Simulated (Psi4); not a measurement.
**Br2 (bromine): M06-L/def2-QZVPPD (density fitting, sweep point 7)**

Aim: the energy change on altering one bond length of Br2 (bromine) at M06-L/def2-QZVPPD (density fitting, sweep point 7), from 2 runs. 

Program for the calculation: Psi4 1.11.

**1. The system as given**

Br2 has 2 atoms, charge 0, and is taken as a singlet. SMILES: `BrBr`. The shape is that of a GFN2-xTB optimisation.

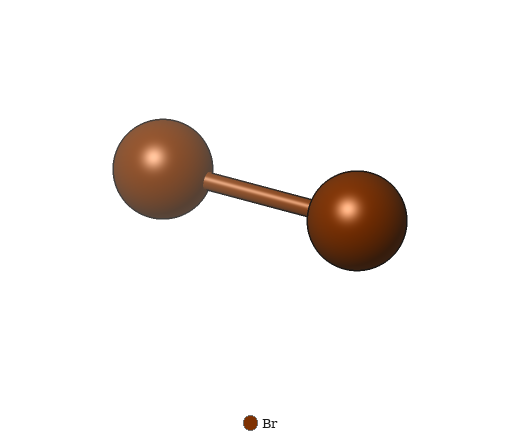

The structure, seen from a chosen angle (bromine brown).

**2. The energy at M06-L/def2-QZVPPD (density fitting, sweep point 7)**

The input, job.dat:

```
memory 1600 mb

molecule {
  0 1
  Br     1.83893029    -0.61499247     0.94219855
  Br    -1.83893029     0.61499247    -0.94219855
  units bohr
  symmetry c1
}

set globals {
  reference            rks
  puream               true
  scf_type             df
  dft_radial_points    99
  dft_spherical_points 590
}

E = energy("m06-l/def2-QZVPPD")
print_variables()
```

The run is started by

```sh
$ psi4 -i job.dat -o job.out -n 1
```

job.out:

```text
[...]
  Running in c1 symmetry.
[...]
  Nuclear repulsion =  284.112838548363641
[...]
  Multiplicity = 1
[...]
  Nalpha       = 35
  Nbeta        = 35
[...]
    Number of basis functions: 196
[...]
   @DF-RKS iter   1: -5147.37137125959998   -2.23589e+00   1.58222e-02 DIIS/ADIIS
[...]
   @DF-RKS iter   7: -5148.21486863229256   -4.91480e-07   2.63860e-07 DIIS
[...]
    Orbital Energies [Eh]
    ---------------------
    Doubly Occupied:
       1A   -482.151798     2A   -482.151798     3A    -62.404548
       4A    -62.404548     5A    -56.111729     6A    -56.111729
       7A    -56.105880     8A    -56.105880     9A    -56.105880
      10A    -56.105880    11A     -8.729167    12A     -8.729159
      13A     -6.506223    14A     -6.506122    15A     -6.487036
      16A     -6.487036    17A     -6.487030    18A     -6.487030
      19A     -2.577305    20A     -2.575208    21A     -2.572308
      22A     -2.572308    23A     -2.571706    24A     -2.571706
      25A     -2.557808    26A     -2.557806    27A     -2.557754
      28A     -2.557753    29A     -0.808979    30A     -0.689644
      31A     -0.400603    32A     -0.333977    33A     -0.333977
      34A     -0.255660    35A     -0.255660
[...]
  @DF-RKS Final Energy: -5148.21486863229256
   => Energetics <=
    Nuclear Repulsion Energy =            284.1128385483636407
    One-Electron Energy =               -7731.7386900309047633
    Two-Electron Energy =                2481.9748289514682256
    DFT Exchange-Correlation Energy =    -182.5638461012193829
    Empirical Dispersion Energy =           0.0000000000000000
    VV10 Nonlocal Energy =                  0.0000000000000000
    Total Energy =                      -5148.2148686322925641
[...]
 Multipole Moments:
 ------------------------------------------------------------------------------------
     Multipole            Electronic (a.u.)      Nuclear  (a.u.)        Total (a.u.)
 ------------------------------------------------------------------------------------
 L = 1.  Multiply by 2.5417464519 to convert [e a0] to [Debye]
 Dipole X            :         -0.0000000            0.0000000           -0.0000000
 Dipole Y            :          0.0000000            0.0000000            0.0000000
 Dipole Z            :          0.0000000            0.0000000            0.0000000
 Magnitude           :                                                    0.0000000
[...]
```

Run time: 16 s. Hardware: 1 thread of Intel Xeon Platinum 8488C (Sapphire Rapids), shared host; peak memory 0.98 GiB.

**3. The distorted shape at the same level**

The input, job.dat:

```
memory 1.6 GB

molecule geom {
  Br     3.67793427    -1.23000951     1.88443489
  Br    -1.83893029     0.61499247    -0.94219855
  units au
  symmetry c1
}

set globals {
  basis def2-QZVPPD
  puream true
  scf_type df
  dft_radial_points 99
  dft_spherical_points 590
}

energy("m06-l")
print_variables()
```

The run is started by

```sh
$ psi4 -n 1 job.dat job.out
```

job.out:

```text
[...]
  Running in c1 symmetry.
[...]
  Nuclear repulsion =  189.406029243198986
[...]
  Multiplicity = 1
[...]
  Nalpha       = 35
  Nbeta        = 35
[...]
    Number of basis functions: 196
[...]
   @DF-RKS iter   1: -5147.28026250743642   -2.42288e+00   1.58382e-02 ADIIS/DIIS
[...]
   @DF-RKS iter   7: -5148.13279659131240   -8.58213e-07   4.04352e-07 DIIS
[...]
    Orbital Energies [Eh]
    ---------------------
    Doubly Occupied:
       1A   -482.162361     2A   -482.162354     3A    -62.414500
       4A    -62.414493     5A    -56.122320     6A    -56.122312
       7A    -56.115709     8A    -56.115709     9A    -56.115702
      10A    -56.115702    11A     -8.737262    12A     -8.737255
      13A     -6.515879    14A     -6.515873    15A     -6.494427
      16A     -6.494427    17A     -6.494420    18A     -6.494420
      19A     -2.585669    20A     -2.585657    21A     -2.580793
      22A     -2.580793    23A     -2.580786    24A     -2.580786
      25A     -2.564851    26A     -2.564849    27A     -2.564844
      28A     -2.564843    29A     -0.742081    30A     -0.733000
      31A     -0.328979    32A     -0.298015    33A     -0.298015
      34A     -0.288406    35A     -0.288406
[...]
  @DF-RKS Final Energy: -5148.13279659131240
   => Energetics <=
    Nuclear Repulsion Energy =            189.4060292431989865
    One-Electron Energy =               -7541.9419617724734053
    Two-Electron Energy =                2386.8300186375081466
    DFT Exchange-Correlation Energy =    -182.4268826995458994
    Empirical Dispersion Energy =           0.0000000000000000
    VV10 Nonlocal Energy =                  0.0000000000000000
    Total Energy =                      -5148.1327965913123990
[...]
 Multipole Moments:
 ------------------------------------------------------------------------------------
     Multipole            Electronic (a.u.)      Nuclear  (a.u.)        Total (a.u.)
 ------------------------------------------------------------------------------------
 L = 1.  Multiply by 2.5417464519 to convert [e a0] to [Debye]
 Dipole X            :         -0.0004884            0.0000000           -0.0004884
 Dipole Y            :          0.0000000            0.0000000            0.0000000
 Dipole Z            :         -0.0000000            0.0000000           -0.0000000
 Magnitude           :                                                    0.0004884
[...]
```

Wall time 15 s (1 thread of Intel Xeon Platinum 8488C (Sapphire Rapids), shared host); peak memory 0.93 GiB.

**4. Outcome**

At M06-L/def2-QZVPPD (density fitting, sweep point 7):

| quantity | value |
| --- | --- |
| first shape: total energy | -5148.21487 Eh |
| first shape: dipole moment | 0.00 D |
| first shape: HOMO energy | -6.96 eV |
| first shape: LUMO energy | -3.86 eV |
| first shape: HOMO–LUMO gap | 3.10 eV |
| distorted shape: total energy | -5148.13280 Eh |
| distorted shape: dipole moment | 0.00 D |
| distorted shape: HOMO energy | -7.85 eV |
| distorted shape: LUMO energy | -7.52 eV |
| distorted shape: HOMO–LUMO gap | 0.33 eV |
| energy change with the Br1–Br2 bond stretched from 2.282 to 3.422 Å | 2.233 eV |

**Reading.** With the Br1–Br2 bond stretched from 2.282 to 3.422 Å the energy rises by 2.23 eV (215 kJ/mol). The first shape isn't relaxed at this level, so the change isn't measured from a minimum. A restricted reference can't describe the breaking bond well at this length.
